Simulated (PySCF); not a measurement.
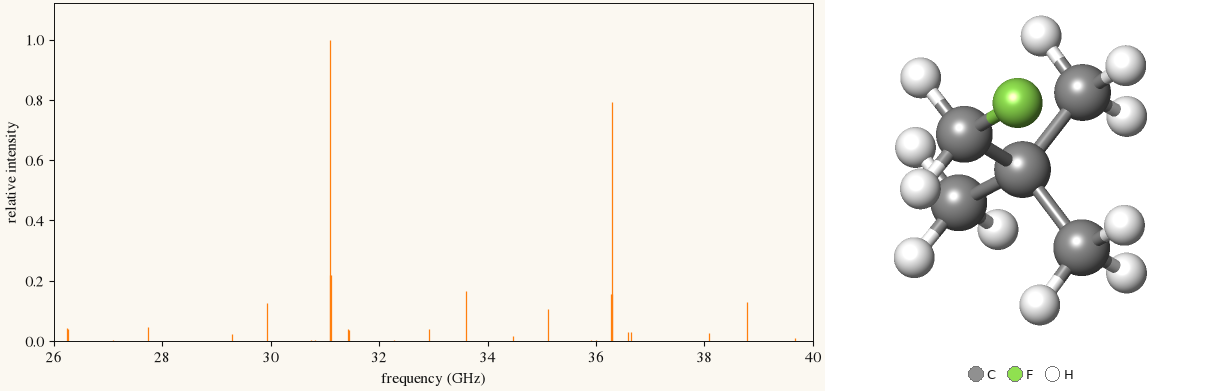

C₅H₁₁F, SMILES CC(C)(C)CF. Simulated rotational absorption lines between 26 and 40 GHz at 2 K: rigid rotor with the equilibrium constants and dipole of one optimised conformer (PBE0-D3(BJ)/def2-SVP, PySCF 2.14.0), commonest isotopes; no centrifugal distortion, hyperfine structure, internal rotation or nuclear-spin weights; lines within 1 MHz of each other are summed.

### What are the rotational constants, and what kind of rotor is it?

Rotational constants A, B, C = 4.430, 2.593, 2.591 GHz; Ray's κ = −1.00, a near-prolate asymmetric top.

### Which dipole components drive the lines?

|μa|, |μb|, |μc| = 1.43, 0.72, 0.02 D; a-type lines carry 73 % of the intensity in this range.

Caveats: coarse grid, loose stop and no frequency check, small forces are noise and the end may be a saddle.

The PBE0-D3(BJ)/def2-SVP geometry optimisation behind this (17 atoms in its input) took 47 s of wall time on one thread of Arm Neoverse V2, with a peak memory of 0.56 GiB. The host was shared with other jobs, which can slow a run.
